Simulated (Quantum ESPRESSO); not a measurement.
# Band structure of 2H-MoTe₂, 2 layers, AA' stacking

2H-MoTe₂, 2 layers, AA' stacking, with a = 3.517 Å in the plane. The bands below were taken from a PBE calculation by Quantum ESPRESSO. Dots are the computed points. Zero is the top of the valence band.

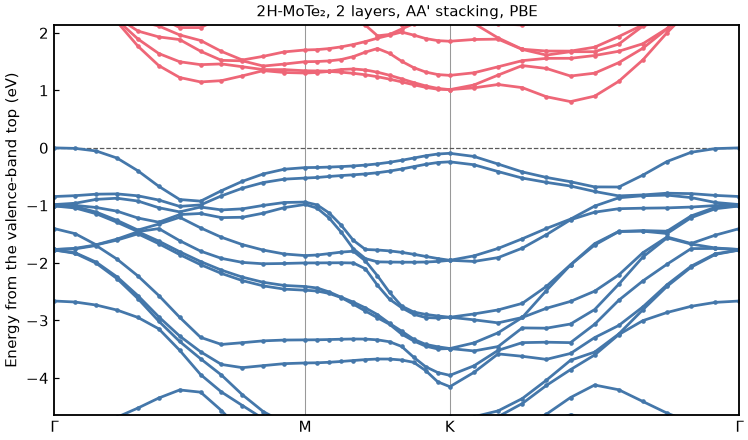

**Where on the path does the valence band peak?** At Γ.

**Where is the bottom of the conduction band?** Between K and Γ (about 42 % of the way from K).

**Is the gap on this path direct, and how large is it?** Indirect, 0.80 eV; the smallest vertical gap is 1.11 eV.

Spin–orbit coupling is left out.

Measured cost of this study's runs, whether or not they are used above (Quantum ESPRESSO's pw.x, PBE, Te2Mo, 6 atoms, cutoff 40 Ry), all on 4 MPI ranks of Arm Neoverse V2, shared host:

| run | k-mesh | wall time |
| --- | --- | --- |
| SCF | 12×12×1 | 55 s |
| bands at fixed density | – | 50 s |

Each time is that of one step. Some steps read the files of earlier runs, which need not all be listed here.

[This study's Quantum ESPRESSO runs used version 7.5.]
